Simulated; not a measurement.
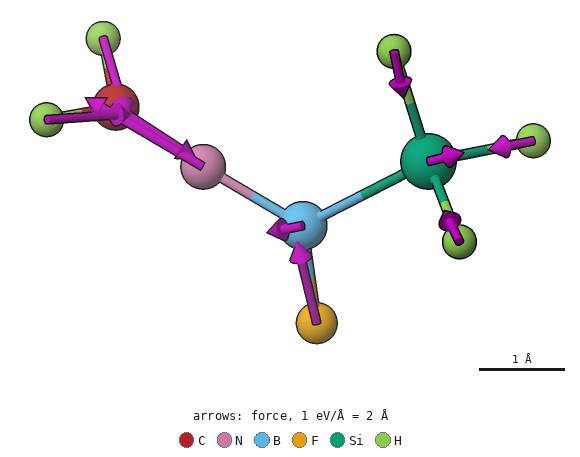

Starting geometry of CH₅BFNSi with the computed forces as purple arrows. The picture is a ball-and-stick view, seen at a tilt.

The start comes from PBE-D4/def2-SVP.

Level of theory: RKS PBE0-D4/def2-TZVP.

The input:
```yaml
crystal:
  periodic: [false, false, false]
  atoms:
    - {symbol: C, position_ang: [-0.827756, 1.229661, -1.649317]}
    - {symbol: N, position_ang: [-0.791102, 0.314113, -0.790167]}
    - {symbol: B, position_ang: [-0.646525, -0.654922, 0.178057]}
    - {symbol: F, position_ang: [-1.620156, -1.573187, 0.389438]}
    - {symbol: Si, position_ang: [1.072607, -0.665379, 1.274309]}
    - {symbol: H, position_ang: [-1.249280, 2.236367, -1.420766]}
    - {symbol: H, position_ang: [-0.441186, 1.082633, -2.684826]}
    - {symbol: H, position_ang: [1.793377, -1.982963, 1.132012]}
    - {symbol: H, position_ang: [0.782400, -0.466335, 2.741164]}
    - {symbol: H, position_ang: [2.010821, 0.428912, 0.833097]}
basis:
  gaussian: {orbitals: def2-TZVP}
hamiltonian: {xc: pbe0, dispersion: d4}
relax: {f_tol: 0.005, max_steps: 150}
```

Run as
```bash
dft run in.yaml --threads 4 --pin off --events-out ev --progress --plain --max-ram 10444MiB
```

Question: What follows when this structure is relaxed?

Answer: It isn't relaxed: the largest force vector, on N2, is 0.82 eV/Å. The final displacements follow the starting forces only in part (cosine between the two patterns 0.62). The energy falls by 4.11 kJ/mol in 6 accepted moves (9 points after the start). The largest force component goes from 0.61 to 0.0042 eV/Å. The line search rejected the trial steps at points 2, 4, 7 of the run, counted from 0. The atom that moves furthest after the best rigid fit is F4 (0.045 Å). By element the largest moves are F 0.045 Å, H 0.033 Å, B 0.032 Å, N 0.016 Å, C 0.010 Å, Si 0.004 Å. Near-neighbour distances that change, for instance: C1–H6 1.115 → 1.095 Å, Si5–H10 1.507 → 1.489 Å, C1–N2 1.256 → 1.240 Å, B3–F4 1.355 → 1.344 Å. Cost: 28 s on 4 threads of Arm Neoverse V2, with other jobs on the host.
